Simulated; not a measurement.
# Ba3PbO (Pm-3m): a soft mode frozen in, part 2 of 3

Wanted: the energy along a soft mode of Ba3PbO (Pm-3m) and the structure at the end.

DFT PBEsol, scalar-relativistic, plane waves, PAW; PAW set soft_1.

So far, highest frequency on the path or at a solved wavevector (cm⁻¹): step 2 (response at finite wavevector) 284. Also lowest frequency on the path (cm⁻¹): step 2 -14.1.

**5. Energy along the mode, all amplitudes (two of the runs are shown above)**

An imaginary frequency means negative curvature, so the energy should fall and then rise again as anharmonic terms take over.

This step gave:

| Property | Result |
| --- | --- |
| depth at the lowest point sampled | 0.283 meV/atom |
| largest atomic shift at that point | 0.14 Å |

Energy from the parent against largest atomic shift:

```
largest atomic shift (Å)  energy from the parent (meV/atom)
                   0.000                                  0
                   0.040                             -0.033
                   0.080                             -0.121
                   0.140                             -0.283
                   0.220                             -0.254
                   0.320                               1.13
                   0.450                               7.99
```

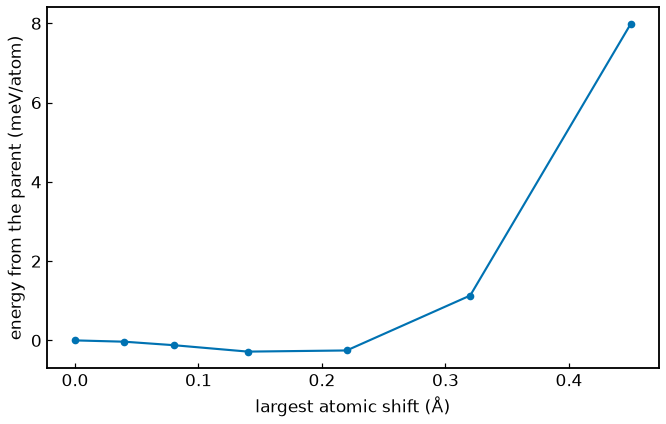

Energy from the parent against largest atomic shift.

Displacement at unit largest shift by atom:

```
atom  x (Å)  y (Å)  z (Å)  size
 Ba1   0.00   0.00   1.00  1.00
 Ba2   0.00   0.00  -1.00  1.00
 Ba3   0.00   0.00   0.00  0.00
 Ba4   0.00   0.00   0.00  0.00
 Ba5   1.00   0.00   0.00  1.00
 Ba6  -1.00   0.00   0.00  1.00
 Pb7   0.00   0.00   0.00  0.00
 Pb8   0.00   0.00   0.00  0.00
  O9   0.00   0.00   0.00  0.00
 O10   0.00   0.00   0.00  0.00
```

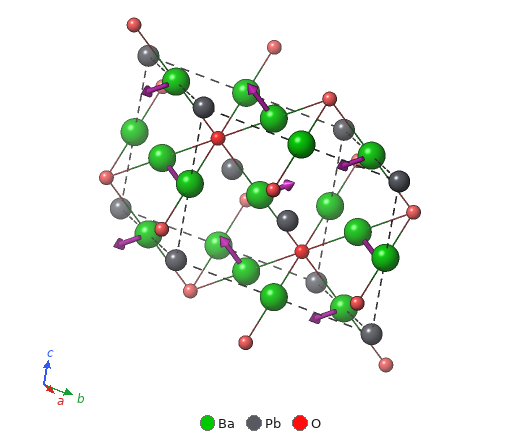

Displacement at unit largest shift as arrows, the longest 1 Å. Some periodic images of atoms are drawn too.

The lowest of the steps tried is at 0.14 Å, 0.283 meV/atom below the parent; the bottom of the well need not coincide with a step.

**6. Relaxing from the distorted cell**

Starting from the lowest point found, all atoms and the cell are let go, so that strain and other modes of the same symmetry can join in.

The input, input.yaml:

```yaml
crystal:
  lattice:
    - [5.4137135094, 5.4137135094, 0.0]
    - [5.4137135094, 0.0, 5.4137135094]
    - [5.4137135094, 0.0, -5.4137135094]
  atoms:
    - { symbol: Ba, position: [0.5, 0.0129301264, 0.4870698736] }
    - { symbol: Ba, position: [0.5, 0.4870698736, 0.0129301264] }
    - { symbol: Ba, position: [0.0, 0.0, 0.5] }
    - { symbol: Ba, position: [0.0, 0.5, 0.0] }
    - { symbol: Ba, position: [0.5, 0.5129301264, 0.5129301264] }
    - { symbol: Ba, position: [0.5, -0.0129301264, -0.0129301264] }
    - { symbol: Pb, position: [0.0, 0.5, 0.5] }
    - { symbol: Pb, position: [0.0, 0.0, 0.0] }
    - { symbol: O, position: [0.5, 0.25, 0.75] }
    - { symbol: O, position: [0.5, 0.75, 0.25] }
kpoints:
  mp_grid: { grid: [8, 8, 8] }
hamiltonian:
  xc: pbesol
  pseudopotentials: { kind: paw, paw: { folder: soft_1 }, xc_functional: pbe }
scf:
  occupations: { method: methfessel_paxton, width: 0.2 }
output:
  forces: true
  stress: true
  eigenvalues: true
relax:
  adjacent_minimum: "off"
  f_tol: 0.002
  max_steps: 120
  cell: { stress_tol: 0.03 }
```

The run is started by

```bash
$ dft run input.yaml --threads 4 --pin off --max-ram 10240MiB --backend cpu --events-out ev --progress --plain --runs-dir out
```

Numbers of over 12 decimals in the logs are rounded to 6 here.

Log:

```text
[...]
Crystal: 10 atoms, lattice volume = 317.333 Å³
Basis set: ecut = 420 eV, 6183 PW (Γ), exchange–correlation on 108×108×108 points (8 copies of the dense FFT grid, shifted against one another)
Bands: 60, of which v1, the nominal top of the filled ones, is band 50 counted from 1 (49 counted from 0)
Symmetry: 16 space group operations
[...]
k-points: 59 of 512
[...]
SCF iter   1: F=—  HF=-59829.221611 eV  |F-HF|=—  |Δ(HF+E_count)|=         —  Δρ=9.56e-2  dr2=3.52e1  ethr=3.10e-3  ⟨swp⟩=12.3  Hψ=19437  notcnv=0
[...]
SCF iter   9: F=-59821.956092 eV  HF=-59821.956092 eV  |F-HF|=3.54e-8  |Δ(HF+E_count)|=   1.14e-6  S|Δr|=    0.00e0  Δρ=4.68e-6  dr2=7.85e-8  ethr=1.00e-10  ⟨swp⟩=13.0  Hψ=21374  notcnv=0
SCF 1 converged in 9 iterations: F = -59821.956092 eV  dr2 = 7.85e-8
[...]
relax step   1: F+E_penalty+E_count = -59821.95609245 eV  Δ(F+E_penalty+E_count) = +0.000e0 eV  max|allowed force component| = 6.669e-3 eV/Å  Δτ_max = 0.0000 Å  P = +0.013 GPa  Ω = 317.333 Å³  (9 SCF iters, dr2 threshold 1.00e-7 eV, accepted)
Crystal: 10 atoms, lattice volume = 317.486 Å³
Basis set: ecut = 420 eV, 6191 PW (Γ), exchange–correlation on 108×108×108 points (8 copies of the dense FFT grid, shifted against one another)
[...]
SCF iter   6: F=-59821.956213 eV  HF=-59821.956213 eV  |F-HF|=8.29e-10  |Δ(HF+E_count)|=   1.54e-9  S|Δr|=    0.00e0  Δρ=6.77e-7  dr2=2.31e-9  ethr=8.88e-12  ⟨swp⟩=4.2  Hψ=10595  notcnv=0
SCF 2 converged in 6 iterations: F = -59821.956213 eV  dr2 = 2.31e-9
relax step   2: F+E_penalty+E_count = -59821.95621288 eV  Δ(F+E_penalty+E_count) = -1.204e-4 eV  max|allowed force component| = 6.780e-3 eV/Å  Δτ_max = 0.0045 Å  P = -0.007 GPa  Ω = 317.486 Å³  energy of the carried Pulay correction = -7.108e-5 eV  (6 SCF iters, dr2 threshold 8.88e-9 eV, accepted)
Crystal: 10 atoms, lattice volume = 317.314 Å³
Basis set: ecut = 420 eV, 6199 PW (Γ), exchange–correlation on 108×108×108 points (8 copies of the dense FFT grid, shifted against one another)
[...]
SCF iter   7: F=-59821.956732 eV  HF=-59821.956732 eV  |F-HF|=1.21e-9  |Δ(HF+E_count)|=   4.01e-9  S|Δr|=    0.00e0  Δρ=5.18e-7  dr2=2.08e-9  ethr=2.87e-12  ⟨swp⟩=2.9  Hψ=13683  notcnv=0
SCF 3 converged in 7 iterations: F = -59821.956732 eV  dr2 = 2.08e-9
relax step   3: F+E_penalty+E_count = -59821.95673234 eV  Δ(F+E_penalty+E_count) = -5.195e-4 eV  max|allowed force component| = 4.933e-3 eV/Å  Δτ_max = 0.0213 Å  P = +0.015 GPa  Ω = 317.314 Å³  energy of the carried Pulay correction = +9.228e-6 eV  (7 SCF iters, dr2 threshold 2.87e-9 eV, accepted)
[...]
relax step   4: F+E_penalty+E_count = -59821.95693361 eV  Δ(F+E_penalty+E_count) = -2.013e-4 eV  max|allowed force component| = 1.670e-3 eV/Å  Δτ_max = 0.0170 Å  P = -0.001 GPa  Ω = 317.446 Å³  energy of the carried Pulay correction = -5.243e-5 eV  (8 SCF iters, dr2 threshold 2.94e-9 eV, accepted)
[...]
relax step   5: F+E_penalty+E_count = -59821.95697314 eV  Δ(F+E_penalty+E_count) = -3.953e-5 eV  max|allowed force component| = 5.319e-4 eV/Å  Δτ_max = 0.0106 Å  P = +0.003 GPa  Ω = 317.415 Å³  energy of the carried Pulay correction = -3.797e-5 eV  (8 SCF iters, accepted)
[...]
relax step   6: F+E_penalty+E_count = -59821.95695827 eV  Δ(F+E_penalty+E_count) = +1.486e-5 eV  max|allowed force component| = 3.210e-5 eV/Å  Δτ_max = 0.0025 Å  P = -0.002 GPa  Ω = 317.453 Å³  energy of the carried Pulay correction = -5.560e-5 eV  (8 SCF iters, accepted)
[...]
SCF iter   5: F=-59821.957022 eV  HF=-59821.957022 eV  |F-HF|=7.28e-12  |Δ(HF+E_count)|=  7.28e-12  S|Δr|=    0.00e0  Δρ=3.37e-8  dr2=3.16e-12  ethr=1.00e-12  ⟨swp⟩=4.2  Hψ=10712  notcnv=0
SCF 7 converged in 5 iterations: F = -59821.957022 eV  dr2 = 3.16e-12
relax step   7: F+E_penalty+E_count = -59821.95702190 eV  Δ(F+E_penalty+E_count) = -6.363e-5 eV  max|allowed force component| = 3.214e-5 eV/Å  Δτ_max = 0.0000 Å  P = -0.001 GPa  Ω = 317.453 Å³  stress off target by 1.67e-3 GPa  SCF on the basis re-selected at this cell (its energy is not comparable with the rows above)  (5 SCF iters)
basis re-selected at this cell: Δ(F+E_penalty+E_count) = -6.363e-5 eV, ΔP = +0.001 GPa vs the last step (what re-selecting the basis moved, of the pressure what is left beyond the Pulay correction that the steps carried, after the strain that the cell walked since its last selection, with what the two solves' SCF thresholds leave and, on support functions, any second-order correction that the steps lacked; it is no m [...]
SCF converged after 5 iterations
[...]
Free energy (F): -59821.957022 eV
[...]
Internal energy: -59821.968592 eV  (E = F + TS)
E sigma→0 (E₀):  -59821.959915 eV
Entropy (-TS):   0.011571 eV (1.157 meV/atom)
Fermi energy:    9.713912 eV
[...]
--- Forces (eV/Å), atoms counted from 1 ---
  atom   1  Ba     0.00000000     0.00000000     0.00003214
  atom   2  Ba     0.00000000    -0.00000000    -0.00003214
  atom   3  Ba    -0.00000000     0.00000000    -0.00000000
  atom   4  Ba     0.00000000     0.00000000     0.00000000
  atom   5  Ba     0.00003214     0.00000000     0.00000000
  atom   6  Ba    -0.00003214     0.00000000     0.00000000
  atom   7  Pb     0.00000000     0.00000000     0.00000000
  atom   8  Pb     0.00000000     0.00000000     0.00000000
  atom   9  O      0.00000000    -0.00000000     0.00000000
  atom  10  O      0.00000000     0.00000000    -0.00000000
  max |Σ_I F_I| component: 8.67e-19 eV/Å
--- Stress (GPa, compression-positive) ---
       -0.001672       0.000000       0.000000
        0.000000       0.000225       0.000000
        0.000000       0.000000      -0.001672
  P = ⅓ Tr σ = -0.0010 GPa (-0.010 kbar)
--- Band table (eV; the first three rows and the last of 59) ---
  k-point 0: bands = [... 46 lower, 9.5628, 9.5628, 9.6662, 9.8998, 9.9109, 9.9109, 10.1844, 10.1844, ... 6 higher]
  k-point 1: bands = [... 46 lower, 9.4061, 9.4429, 9.5430, 9.5484, 9.8929, 9.9104, 10.1869, 10.4447, ... 6 higher]
  k-point 2: bands = [... 46 lower, 9.1978, 9.2456, 9.3218, 9.3639, 10.0371, 10.0500, 10.4525, 10.9002, ... 6 higher]
  k-point 58: bands = [... 46 lower, 8.4708, 8.5146, 9.1205, 9.1205, 10.2553, 11.0114, 11.4549, 11.4549, ... 6 higher]
--- Relaxed structure (6 steps of the walk, 6 accepted, 1 SCFs on fresh bases) ---
  F+E_penalty+E_count = -59821.95702190 eV   max|allowed force component| = 3.214e-5 eV/Å   (the final SCF, on the basis selected at the relaxed cell)
  cell:  # Å, volume = 317.4525 Å³
    - [5.409640, 5.423906, 0]
    - [5.409640, 0, 5.409640]
    - [5.409640, 0, -5.409640]
  atoms:
    - { symbol: Ba, position: [0.500000, 0.017627, 0.482373] }
    - { symbol: Ba, position: [0.500000, 0.482373, 0.017627] }
    - { symbol: Ba, position: [0, 0.0, 0.500000] }
    - { symbol: Ba, position: [0, 0.500000, 0.0] }
    - { symbol: Ba, position: [0.500000, 0.517627, 0.517627] }
    - { symbol: Ba, position: [0.500000, -0.017627, -0.017627] }
    - { symbol: Pb, position: [0, 0.500000, 0.500000] }
    - { symbol: Pb, position: [0, 0, 0] }
    - { symbol: O, position: [0.500000, 0.250000, 0.750000] }
    - { symbol: O, position: [0.500000, 0.750000, 0.250000] }
```

Elapsed: 2.7 min, on 4 threads of Arm Neoverse V1, shared host; peak memory 1.3 GiB.

Relaxation path:

```
step  energy less that of the first step (eV)  largest force component (eV/Å)  pressure (GPa)  volume (Å³)
   1                                   0.0000                          0.0067            0.01       317.33
   2                                  -0.0001                          0.0068           -0.01       317.49
   3                                  -0.0006                          0.0049            0.01       317.31
   4                                  -0.0008                          0.0017            0.00       317.45
   5                                  -0.0009                          0.0005            0.00       317.41
   6                                  -0.0009                          0.0000            0.00       317.45
  7*                                  -0.0009                          0.0000            0.00       317.45
```

Relaxation steps marked * repeat the geometry before them on a plane-wave basis chosen anew for their cell, so energy and pressure can jump there.

Forces are held to the 16 operations that the run works with; a distortion that breaks them can't arise in this run.

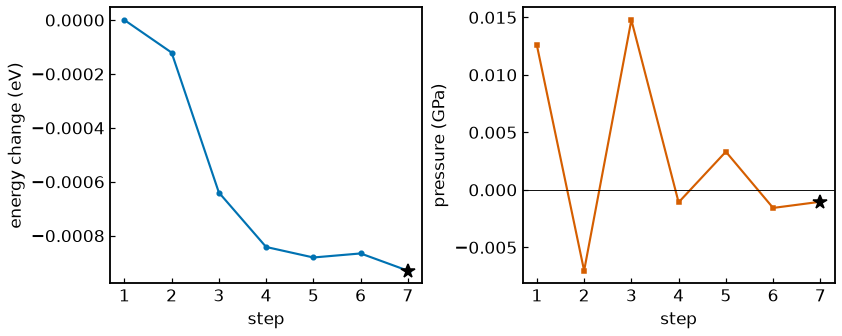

Energy and pressure along the relaxation. Stars mark steps on a basis chosen anew.

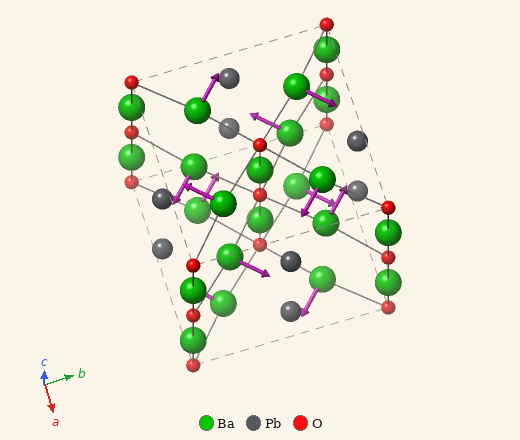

Displacements in the relaxation, exaggerated, measured against the changing cell; the longest in the cell stands for 0.05 Å. Some periodic images of atoms are drawn too.

```
conventional cell, symmetrised  before   after  change
                         a (Å)   7.656   7.650  -0.1 %
                         b (Å)   7.656   7.650  -0.1 %
                         c (Å)  10.827  10.848  +0.2 %
              volume (Å³/atom)   31.73   31.75  +0.0 %
```

The atoms that moved most (Å, as changes of fractional coordinates times the final cell):

```
atom      dx     dy      dz  length
 Ba6  -0.051  0.000   0.000   0.051
 Ba2   0.000  0.000  -0.051   0.051
 Ba1   0.000  0.000   0.051   0.051
 Ba5   0.051  0.000   0.000   0.051
```

Final coordinates:

```cif
data_structure
_symmetry_space_group_name_H-M 'P 1'
_symmetry_Int_Tables_number 1
_cell_length_a 7.6605
_cell_length_b 7.6504
_cell_length_c 7.6504
_cell_angle_alpha 90.000
_cell_angle_beta 60.044
_cell_angle_gamma 60.044
_cell_volume 317.45
loop_
_atom_site_label
_atom_site_type_symbol
_atom_site_fract_x
_atom_site_fract_y
_atom_site_fract_z
_atom_site_occupancy
Ba1 Ba 0.50000 0.01763 0.48237 1
Ba2 Ba 0.50000 0.48237 0.01763 1
Ba3 Ba 0.00000 0.00000 0.50000 1
Ba4 Ba 0.00000 0.50000 0.00000 1
Ba5 Ba 0.50000 0.51763 0.51763 1
Ba6 Ba 0.50000 0.98237 0.98237 1
Pb7 Pb 0.00000 0.50000 0.50000 1
Pb8 Pb 0.00000 0.00000 0.00000 1
O9 O 0.50000 0.25000 0.75000 1
O10 O 0.50000 0.75000 0.25000 1
```

Numbers from this step:

```
pressure        : -0.001039 GPa
volume per atom : 31.75 Å³
```

The distorted start has space group I4/mcm; the relaxation ends in I4/mcm.

**7. The new phase in its own primitive cell**

The relaxed structure is symmetrised, reduced to its primitive cell and relaxed tightly, as its phonons need.

input.yaml, the sections that differ from step 6:

```yaml
crystal:
  lattice:
    - [-3.8251927961, 3.8251927961, 5.4239055898]
    - [3.8251927961, -3.8251927961, 5.4239055898]
    - [3.8251927961, 3.8251927961, -5.4239055898]
  atoms:
    - { symbol: Ba, position: [0.2676268577, 0.2323731423, 0.5] }
    - { symbol: Ba, position: [0.7323731423, 0.7676268577, 0.5] }
    - { symbol: Ba, position: [0.25, 0.25, 0.0] }
    - { symbol: Ba, position: [0.75, 0.75, 0.0] }
    - { symbol: Ba, position: [0.2323731423, 0.7323731423, 0.9647462847] }
    - { symbol: Ba, position: [0.7676268577, 0.2676268577, 0.0352537153] }
    - { symbol: Pb, position: [0.25, 0.75, 0.5] }
    - { symbol: Pb, position: [0.75, 0.25, 0.5] }
    - { symbol: O, position: [0.0, 0.0, 0.0] }
    - { symbol: O, position: [0.5, 0.5, 0.0] }
relax:
  adjacent_minimum: "off"
  f_tol: 0.001
  max_steps: 60
  cell: { stress_tol: 0.01 }
# kpoints, hamiltonian, scf, output: as in step 6
```

Log:

```text
[...]
Crystal: 10 atoms, lattice volume = 317.453 Å³
Basis set: ecut = 420 eV, 6199 PW (Γ), exchange–correlation on 108×108×108 points (8 copies of the dense FFT grid, shifted against one another)
Bands: 60, of which v1, the nominal top of the filled ones, is band 50 counted from 1 (49 counted from 0)
Symmetry: 16 space group operations
[...]
k-points: 59 of 512
[...]
- { symbol: Ba, position: [0.250000, 0.250000, 0.0] }
    - { symbol: Ba, position: [0.750000, 0.750000, 0.0] }
    - { symbol: Ba, position: [0.232373142325, 0.732373142325, 0.964746] }
    - { symbol: Ba, position: [0.767627, 0.267627, 0.035254] }
    - { symbol: Pb, position: [0.25, 0.75, 0.500000] }
    - { symbol: Pb, position: [0.75, 0.25, 0.500000] }
    - { symbol: O, position: [0.0, 0.0, 0.0] }
    - { symbol: O, position: [0.500000, 0.500000, 0.0] }
[key lines of the parts left out:]
SCF converged after 6 iterations
Free energy (F): -59821.957022 eV
Fermi energy:    9.713912 eV
P = ⅓ Tr σ = -0.0010 GPa (-0.010 kbar)
```

Wall time 53 s (4 threads); peak memory 1.3 GiB; 3.5 min of CPU time.

Little changed from the start: no atom moved by 0.005 Å and no cell edge by 0.1 %.

This step gave:

- pressure: -0.001038 GPa

The largest force component left is 0.023 meV/Å and the pressure is -0.001 GPa, within the tolerances set. The cell now holds 31.75 Å³/atom.

(Part 2 of 3 ends here.)

[Logs are printed without paths, hosts, clocks, repeated set-up lines and the standing remarks that a program may print on its own settings, such as how far it seeks lower states.]

[Hosts, paths, dates, database ids (printed as entryN), source tags and the programs' standing remarks are cut or masked in the printed files.]
